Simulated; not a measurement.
# A two-dimensional sheet of GeSe₂ of the 1T type: a line through a two-coordinate scan, part 2 of 2

One line of a two-coordinate grid on a two-dimensional sheet of GeSe₂ of the 1T type (3 atoms in the cell): lattice constant a of the sheet (both vectors scaled alike) is varied, at thickness: height of Se2 above Se3, all heights scaled alike = 3.247 Å.

DFT PBE+D3(BJ), scalar-relativistic, plane waves, PAW. The steps go on from the part before.

### Step 8. Variant: occupations.method fermi_dirac, ecutwfc left out

Contents of input.yaml:

```yaml
crystal:
  lattice:
    - [3.685, 0.0, 0.0]
    - [-1.8425, 3.1913036129, 0.0]
    - [0.0, 0.0, 32.0]
  atoms:
    - { symbol: Ge, position: [0.0, 0.0, 0.5] }
    - { symbol: Se, position: [0.3333333333, 0.6666666667, 0.550734375] }
    - { symbol: Se, position: [0.6666666667, 0.3333333333, 0.449265625] }
  periodic: [true, true, false]
kpoints:
  mp_grid: { grid: [15, 15, 1] }
hamiltonian:
  xc: pbe
  pseudopotentials: { kind: paw, paw: { folder: soft_1 } }
  dispersion: d3bj
scf:
  occupations: { method: fermi_dirac, width: 0.1 }
output:
  forces: true
  eigenvalues: true
  stress: true
```

Command:

```
dft run input.yaml --threads 1 --pin off --max-ram 3072MiB --backend cpu --events-out ev --progress --plain --runs-dir out
```

Output:

```text
Warning: RAYON_NUM_THREADS=1 ignored (pool sized by the plan → 1); use --threads N
Engine: dft, aarch64-unknown-linux-gnu
Pseudopotentials: kind: paw
Pseudopotential: Ge, paw, valence charge 14, recommended cutoff 420 eV (normal), <dir>
Pseudopotential: Se, paw, valence charge 16, recommended cutoff 420 eV (normal), <dir>
Functional definition: PBE
  parameter kappa = 0.804
  parameter beta = 0.06672455060314922
  exchange = pbe_x(kappa = kappa, mu = beta*pi^2/3)
  correlation = pbe_c(beta = beta)
Crystal: 3 atoms, lattice volume = 376.319 Å³
Basis set: ecut = 420 eV, 7367 PW (Γ), exchange–correlation on 50×50×432 points (8 copies of the dense FFT grid, shifted against one another)
Bands: 28, of which v1, the nominal top of the filled ones, is band 23 counted from 1 (22 counted from 0)
Symmetry: 12 space group operations
Space group: P-3m1 (ITA 164), of the structure as read, at distance tolerance 7.2e-5 Å
k-points: 27 of 225
Non-local potential: Ge, projectors of the file, l = 0: 2, l = 1: 2, l = 2: 3, l = 3: 1
Non-local potential: Se, projectors of the file, l = 0: 2, l = 1: 2, l = 2: 3, l = 3: 1
PAW form: soft (Blöchl's): semilocal exchange-correlation on the pseudo side does not see the compensation charge
PAW one-centre angular grid: Ge, 590 points (default); XC on 64 Gauss nodes
PAW one-centre angular grid: Se, 590 points (default); XC on 64 Gauss nodes
Initial density: superposition of atomic densities (neutral atoms: chi_scale 0, normalization atom)
Initial wavefunctions: pseudopotential atomic-orbital guess
Functional: x = pbe(κ = 0.804, μ = 0.2195149727645171), c = pbe(β = 0.06672455060314922)
iter 1 solved again at ethr=1.16e-3 eV; its pass at ethr=3.10e-3 eV (dr2=5.35e-1 eV) is discarded
SCF iter   1: F=—  HF=-15234.234148 eV  |F-HF|=—  |Δ(HF+E_count)|=         —  Δρ=1.23e-2  dr2=5.33e-1  ethr=1.16e-3  ⟨swp⟩=1.4  Hψ=5306  notcnv=0
preconditioner: auto → LDOS  [metal: Δε(μ)=0.105 eV  Ē_g=9.598 eV  σ=0.100 eV  W_gap=0.25  n_scr=18 (ndim 8)  ℏωp=7.7 eV  f_vac=0.778  D(μ)=1.09/eV (n_scr^D=6)  β→1.0]
SCF iter   2: F=—  HF=-15234.144687 eV  |F-HF|=—  |Δ(HF+E_count)|=   8.95e-2  Δρ=3.25e-3  dr2=5.43e-2  ethr=1.16e-3  ⟨swp⟩=4.4  Hψ=1622  notcnv=0
SCF iter   3: F=—  HF=-15234.129929 eV  |F-HF|=—  |Δ(HF+E_count)|=   1.48e-2  Δρ=1.07e-3  dr2=6.47e-3  ethr=1.18e-4  ⟨swp⟩=2.9  Hψ=1848  notcnv=0
SCF iter   4: F=—  HF=-15234.124381 eV  |F-HF|=—  |Δ(HF+E_count)|=   5.55e-3  Δρ=2.50e-4  dr2=3.61e-4  ethr=1.41e-5  ⟨swp⟩=3.6  Hψ=1770  notcnv=0
SCF iter   5: F=—  HF=-15234.124281 eV  |F-HF|=—  |Δ(HF+E_count)|=   9.92e-5  Δρ=6.20e-5  dr2=3.42e-5  ethr=7.84e-7  ⟨swp⟩=3.7  Hψ=1602  notcnv=0
SCF iter   6: F=—  HF=-15234.124320 eV  |F-HF|=—  |Δ(HF+E_count)|=   3.90e-5  Δρ=1.92e-5  dr2=1.92e-6  ethr=7.44e-8  ⟨swp⟩=2.3  Hψ=1143  notcnv=0
SCF iter   7: F=—  HF=-15234.124322 eV  |F-HF|=—  |Δ(HF+E_count)|=   1.06e-6  Δρ=4.12e-6  dr2=1.18e-7  ethr=4.16e-9  ⟨swp⟩=3.0  Hψ=1293  notcnv=0
SCF iter   8: F=-15234.124322 eV  HF=-15234.124322 eV  |F-HF|=2.00e-8  |Δ(HF+E_count)|=   7.80e-8  Δρ=1.20e-6  dr2=4.75e-9  ethr=2.17e-10  ⟨swp⟩=10.6  Hψ=3913  notcnv=0
SCF 1 converged in 8 iterations: F = -15234.124322 eV  dr2 = 4.75e-9
SCF converged after 8 iterations
Free energy (F): -15234.124322 eV
Harris-Foulkes:  -15234.124322 eV  (|F-HF|=2.00e-8)
Internal energy: -15234.078906 eV  (E = F + TS)
E sigma→0 (E₀):  -15234.101614 eV
Entropy (-TS):   -0.045415 eV (-15.138 meV/atom)
Fermi energy:    -5.568605 eV
--- Per-component energies (eV) ---
  E_band       = -1533.100259
  E_kinetic    = 308.752928
  E_local      = -110833.155707  (includes V_loc(G=0)·N_el)
  E_nonlocal   = -489.889002
  E_hartree    = 55196.749140
  E_xc         = -238.801935
  E_vxc        = -241.809005  (∫ρ·V_xc dr)
  E_paw        = -6274.940725  (= ΣΔE_a)
  E_vpaw       = -670.498026  (= ΣTr[D̂ρ^β])
  E_aug_tail   = -0.000718  (compensation charges beyond the density's cutoff)
  E_ewald      = 47097.912207
  E_disp       = -0.705094  (pairwise vdW)
  E_smearing   = -0.045415  (= −TS)
  E_closure    = 0.000000  (closes the sum)
  Σ components = -15234.124322   (vs F -15234.124322, Δ=0.00e0)
--- Forces (eV/Å), atoms counted from 1 ---
  atom   1  Ge     0.00000000    -0.00000000     0.00000000
  atom   2  Se     0.00000000    -0.00000000    -1.05943345
  atom   3  Se    -0.00000000     0.00000000     1.05943345
  max |Σ_I F_I| component: 5.78e-19 eV/Å
--- 2D stress c σ (N/m, compression-positive) ---
       -3.375003       0.000000       0.000000
       -0.000000      -3.375003      -0.000000
        0.000000       0.000000       0.000000
  P = ½ c Tr σ = -3.3750 N/m
--- Band table (eV; the first three rows and the last of 27) ---
  k-point 0: bands = ["-52.7859", "-52.7859", "-52.7859", "-52.7859", "-52.7678", "-52.7678", "-52.7677", "-52.7677", "-52.7618", "-52.7617", "-30.2900", "-30.2900", "-30.2704", "-30.2704", "-30.2690", "-19.4988", "-18.1775", "-12.3401", "-7.3034", "-5.9598", "-5.9598", "-5.5975", "-5.5975", "-4.7265", "-2.4347", "-1.6291", "-1.6291", "-0.4268"]
  k-point 1: bands = ["-52.7859", "-52.7859", "-52.7859", "-52.7859", "-52.7679", "-52.7679", "-52.7677", "-52.7677", "-52.7618", "-52.7617", "-30.2902", "-30.2895", "-30.2708", "-30.2705", "-30.2687", "-19.4518", "-18.1459", "-12.3415", "-7.2794", "-6.5277", "-6.1430", "-5.8919", "-5.5418", "-4.3691", "-2.1447", "-1.7123 (-1.7123°)", "-1.5374", "-0.2997"]
  k-point 2: bands = ["-52.7859", "-52.7859", "-52.7858", "-52.7858", "-52.7679", "-52.7679", "-52.7677", "-52.7677", "-52.7618", "-52.7616", "-30.2909", "-30.2880", "-30.2718", "-30.2706", "-30.2678", "-19.3131", "-18.0552", "-12.3598", "-7.4598", "-7.2300", "-6.5355", "-6.4921", "-5.5341", "-4.0566", "-2.1201", "-1.3073 (-1.3073°)", "-1.2139", "-0.1452"]
  k-point 26: bands = ["-52.7854", "-52.7854", "-52.7853", "-52.7853", "-52.7681", "-52.7680", "-52.7680", "-52.7678", "-52.7612", "-52.7612", "-30.2878", "-30.2878", "-30.2741", "-30.2741", "-30.2614", "-17.4556", "-17.4556", "-13.6815", "-9.5037", "-9.5037", "-9.2517", "-6.8351", "-6.8351", "-4.9303", "-1.0844", "-1.0844", "-0.0597", "2.9002"]
  ° read free of the cell's end (the report's vacuum.weakly_bound_levels)
```

Run time: 31 s. Hardware: 1 thread of Arm Neoverse N1, shared host; peak memory 0.61 GiB.

| run | ending | energy change | gap (eV) | force (eV/Å) | cycles | time |
| --- | --- | --- | --- | --- | --- | --- |
| step 7 | converged | 0 | 0.00 | 1.09 | 8 | 30 s |
| variant | converged | -0.4 meV/atom (σ→0) | 0.00 | 1.06 | 8 | 31 s |

Changing the smearing moves the energy by -0.4 meV/atom (σ→0 values), and the largest force goes from 1.09 to 1.06 eV/Å.

### Step 9. Point (3.780 Å, 3.247 Å)

Contents of input.yaml:

```yaml
crystal:
  lattice:
    - [3.78, 0.0, 0.0]
    - [-1.89, 3.2735760263, 0.0]
    - [0.0, 0.0, 32.0]
  atoms:
    - { symbol: Ge, position: [0.0, 0.0, 0.5] }
    - { symbol: Se, position: [0.3333333333, 0.6666666667, 0.550734375] }
    - { symbol: Se, position: [0.6666666667, 0.3333333333, 0.449265625] }
  periodic: [true, true, false]
basis:
  ecutwfc: 420
kpoints:
  mp_grid: { grid: [15, 15, 1] }
hamiltonian:
  xc: pbe
  pseudopotentials: { kind: paw, paw: { folder: soft_1 } }
  dispersion: d3bj
scf:
  occupations: { method: gaussian, width: 0.1 }
output:
  forces: true
  stress: true
  eigenvalues: true
```

Command:

```
dft run input.yaml --threads 1 --pin off --max-ram 3072MiB --backend cpu --events-out ev --progress --plain --runs-dir out
```

Output, shortened:

```text
Warning: RAYON_NUM_THREADS=1 ignored (pool sized by the plan → 1); use --threads N
[...]
Pseudopotentials: kind: paw
Pseudopotential: Ge, paw, valence charge 14, recommended cutoff 420 eV (normal), <dir>
Pseudopotential: Se, paw, valence charge 16, recommended cutoff 420 eV (normal), <dir>
Functional definition: PBE
[...]
Crystal: 3 atoms, lattice volume = 395.972 Å³
Basis set: ecut = 420 eV, 7763 PW (Γ), exchange–correlation on 54×54×432 points (8 copies of the dense FFT grid, shifted against one another)
Bands: 28, of which v1, the nominal top of the filled ones, is band 23 counted from 1 (22 counted from 0)
Symmetry: 12 space group operations
Space group: P-3m1 (ITA 164), of the structure as read, at distance tolerance 7.3e-5 Å
k-points: 27 of 225
[...]
SCF iter   1: F=—  HF=-15234.066852 eV  |F-HF|=—  |Δ(HF+E_count)|=         —  Δρ=1.22e-2  dr2=6.03e-1  ethr=1.32e-3  ⟨swp⟩=1.3  Hψ=5176  notcnv=0
[...]
SCF iter   7: F=-15233.941537 eV  HF=-15233.941537 eV  |F-HF|=8.33e-8  |Δ(HF+E_count)|=   2.79e-6  Δρ=3.94e-6  dr2=6.92e-8  ethr=2.17e-10  ⟨swp⟩=11.7  Hψ=4598  notcnv=0
[...]
SCF converged after 7 iterations
Free energy (F): -15233.941537 eV
[...]
E sigma→0 (E₀):  -15233.937525 eV
Entropy (-TS):   -0.008024 eV (-2.675 meV/atom)
Fermi energy:    -5.746556 eV
[...]
--- Forces (eV/Å), atoms counted from 1 ---
  atom   1  Ge    -0.00000000    -0.00000000     0.00000000
  atom   2  Se    -0.00000000    -0.00000000    -1.18915863
  atom   3  Se     0.00000000     0.00000000     1.18915863
[...]
--- 2D stress c σ (N/m, compression-positive) ---
       -5.015470       0.000000       0.000000
       -0.000000      -5.015470      -0.000000
        0.000000       0.000000       0.000000
  P = ½ c Tr σ = -5.0155 N/m
--- Band table (eV; the first three rows and the last of 27) ---
[...]
  ° read free of the cell's end (the report's vacuum.weakly_bound_levels)
```

Wall time 33 s (1 thread of Arm Neoverse N1, shared host); peak memory 0.64 GiB.

From the log: work function 5.75 eV.

### Step 10. Point (3.876 Å, 3.247 Å)

input.yaml, as its differences from that of step 9:

```diff
@@ -2,4 +2,4 @@
   lattice:
-    - [3.78, 0.0, 0.0]
-    - [-1.89, 3.2735760263, 0.0]
+    - [3.876, 0.0, 0.0]
+    - [-1.938, 3.3567144651, 0.0]
     - [0.0, 0.0, 32.0]
```

Command:

```
dft run input.yaml --threads 1 --pin off --max-ram 3072MiB --backend cpu --events-out ev --progress --plain --runs-dir out
```

Output, shortened:

```text
[...]
SCF converged after 8 iterations
Free energy (F): -15233.717342 eV
[...]
E sigma→0 (E₀):  -15233.713431 eV
Entropy (-TS):   -0.007822 eV (-2.607 meV/atom)
Fermi energy:    -5.901712 eV
[...]
--- Forces (eV/Å), atoms counted from 1 ---
  atom   1  Ge    -0.00000000     0.00000000     0.00000000
  atom   2  Se    -0.00000000     0.00000000    -1.24815153
  atom   3  Se     0.00000000    -0.00000000     1.24815153
[...]
--- 2D stress c σ (N/m, compression-positive) ---
       -6.197045       0.000000       0.000000
        0.000000      -6.197045       0.000000
        0.000000       0.000000       0.000000
  P = ½ c Tr σ = -6.1970 N/m
--- Band table (eV; the first three rows and the last of 27) ---
[...]
```

Wall time 32 s (1 thread of Arm Neoverse N1, shared host); peak memory 0.66 GiB.

From the log: work function 5.90 eV.

### Step 11. What came out

This closing draws on all 2 parts.

```
lattice constant a of the sheet (both vectors scaled alike) (Å)  step  energy (meV/atom)  slope (meV/atom per Å)
                                                          3.302     3                139                   −1267
                                                          3.398     4                 46                    −693
                                                          3.493     5                2.9                    −226
                                                          3.589     6                  0                     152
                                                          3.685     7                 29                     450
                                                          3.780     9                 84                     683
                                                          3.876    10                158                     866
```

Energies count from the lowest point of the line. Slopes come from the forces (and the stress, where the cell changes), not from differences of energies.

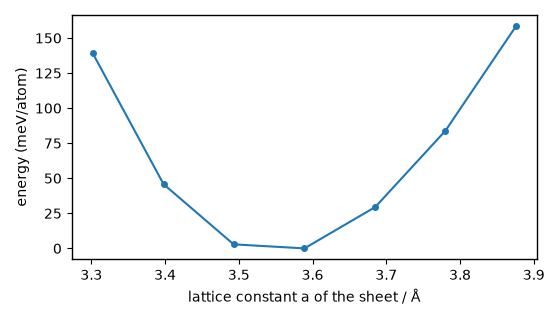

Energy along the line.

| run | outcome |
| --- | --- |
| step 8, run with occupations.method fermi_dirac, ecutwfc left out (against step 7) | -0.4 meV/atom; the largest force goes from 1.09 to 1.06 eV/Å |

What this shows: The lowest point computed on the line is at 3.589 Å. A fit to energies and slopes at the lowest point and its two neighbours puts the minimum at 3.5477 Å, with a curvature of about 3900 meV/atom per Å². The highest point computed, at 3.876 Å, lies 158 meV/atom above the lowest. This is one cut through a surface in two coordinates; the map's lowest point lies off it. The gap on the mesh closes on part of the grid.
